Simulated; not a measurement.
# H₂O₂Si···H₂O: what the fields show

The calculation's input:

```
crystal:
  periodic: [false, false, false]
  atoms:
    - {symbol: Si, position_ang: [-0.759192, -0.051546, 0.969012]}
    - {symbol: O, position_ang: [0.231777, -1.114888, -0.968112]}
    - {symbol: H, position_ang: [-0.403914, -0.805659, -1.622727]}
    - {symbol: O, position_ang: [0.739037, 0.198109, 1.634165]}
    - {symbol: O, position_ang: [-1.005299, 1.224120, -0.082995]}
    - {symbol: H, position_ang: [0.112330, -2.067798, -0.904490]}
    - {symbol: H, position_ang: [1.404027, 0.734651, 1.194708]}
    - {symbol: H, position_ang: [-0.318765, 1.883012, -0.219563]}
basis:
  gaussian: {orbitals: def2-TZVPP}
hamiltonian: {xc: pbe0, dispersion: d4}
output: {orbitals: {seedname: orbitals}}
```

Command:

```sh
dft run in.yaml --threads 2 --pin off --events-out ev --progress --plain --max-ram 4352MiB
```

The product side of a reaction path; geometry: PBE0-D4/def2-TZVP.

Level of theory: RKS PBE0-D4/def2-TZVPP.

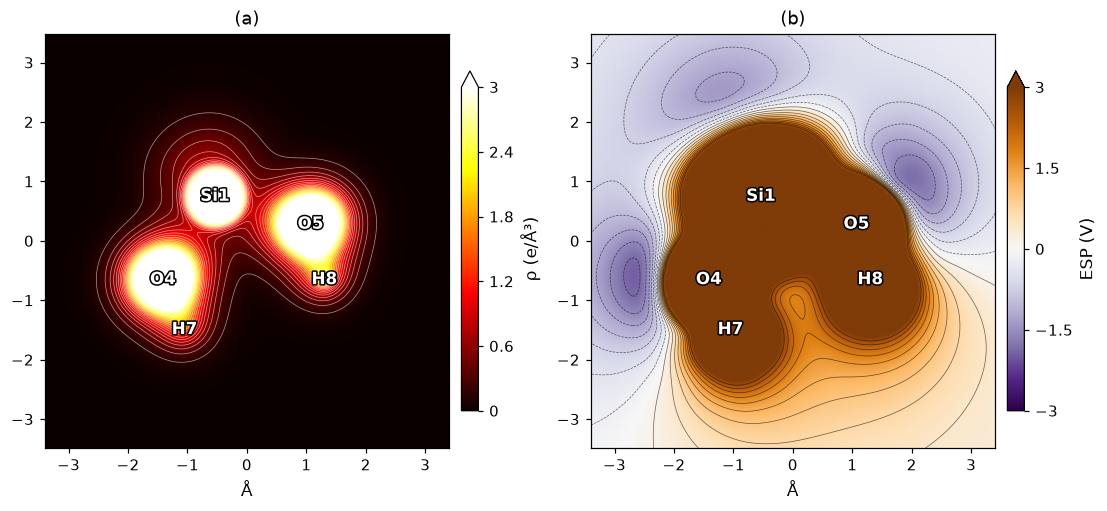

Figure 1. (a) electron density; (b) electrostatic potential on the plane of atoms Si1, O5 and H8.

> What do the fields say about this system?

The section cuts through Si, O and H sites. Si–O (1.66 Å): ρ is about 1.1 e/Å³ halfway. O–H (0.96 Å): the density is about 3.8 e/Å³ at the midpoint. Outside the dense part of the complex the potential is most negative (−2.0 V) near O4.

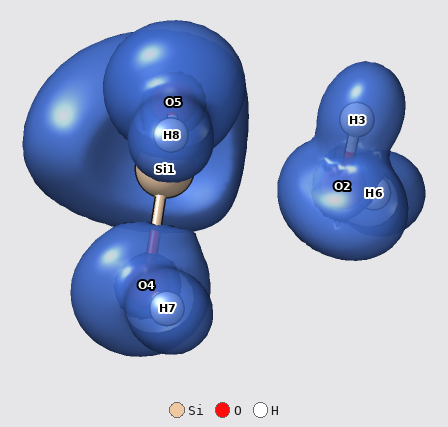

Figure 2. Isosurface of the ELF at 0.75 (blue), seen at a tilt. Only the valence region is drawn (cores and ρ < 0.01 e/Å³ removed).

> Describe the localisation domains.

At this value the surface marks out one lobe on Si, pointing away from the bonds (lone pairs) and three joined regions spread over several atoms (H, O), in which their bonds and any lone pairs are merged.


Si1···O2 (2.42 Å): the ELF is about 0.25 at the midpoint. Si–O (1.66 Å): the ELF peaks at about 0.85 between the atoms: a shared but strongly polarised pair.

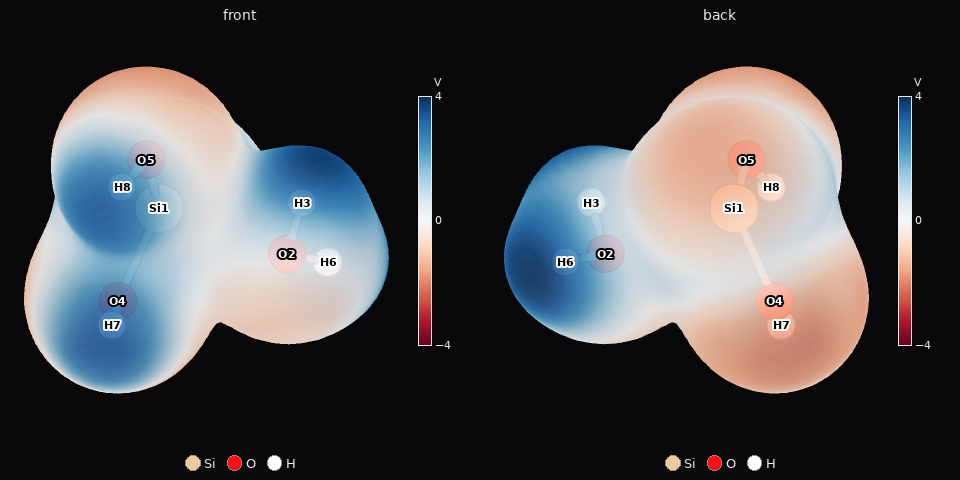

Figure 3. The electrostatic potential painted on the density surface at 0.004 e/bohr³, seen from the front and from behind; red is negative and blue positive.

> Describe the electrostatic potential map.

The most negative region (about −1.8 V) lies over O4, the most positive (about +3.9 V) over H3 and H6. O4 is a likely acceptor of a hydrogen bond.

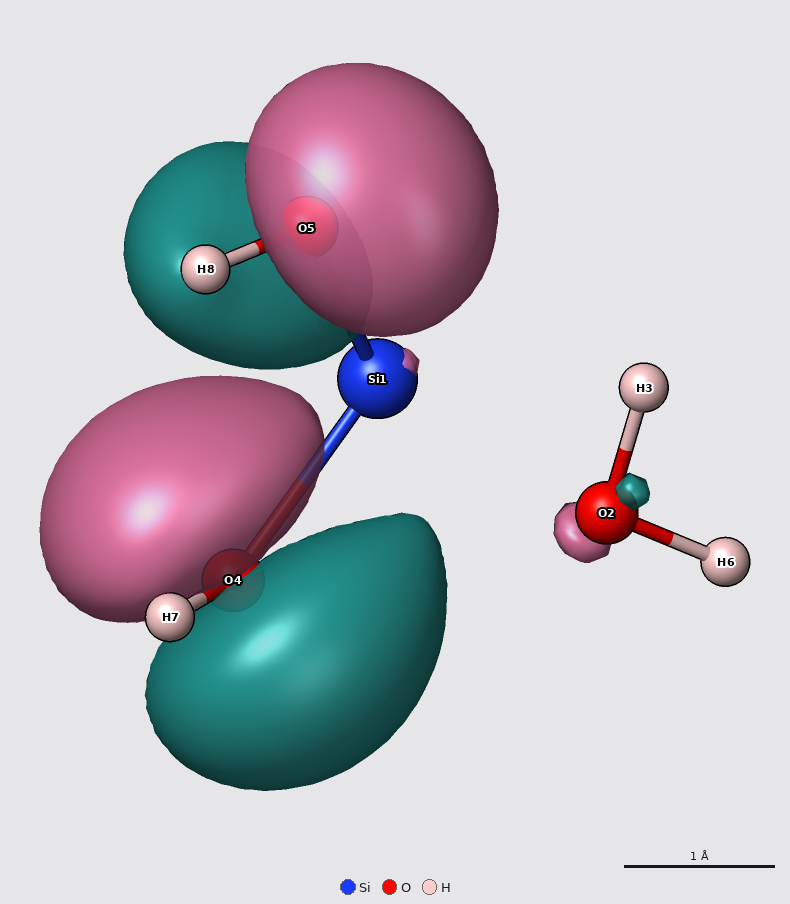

Figure 4. The HOMO−1 at ±0.1 Å⁻³ᐟ² (teal and pink are the two phases), seen at a tilt.

> Describe this orbital and give its energy.

Its weight (Hirshfeld) is mainly on O4 (about 55 %) and O5 (about 30 %); largely a combination of lone pairs on O4 and O5. Its energy is −9.05 eV.

The PBE0-D4/def2-TZVPP run behind this (8 atoms in its input) took 2.7 s of wall time on 2 threads of Arm Neoverse V1. The host was shared, and the program was a development build.
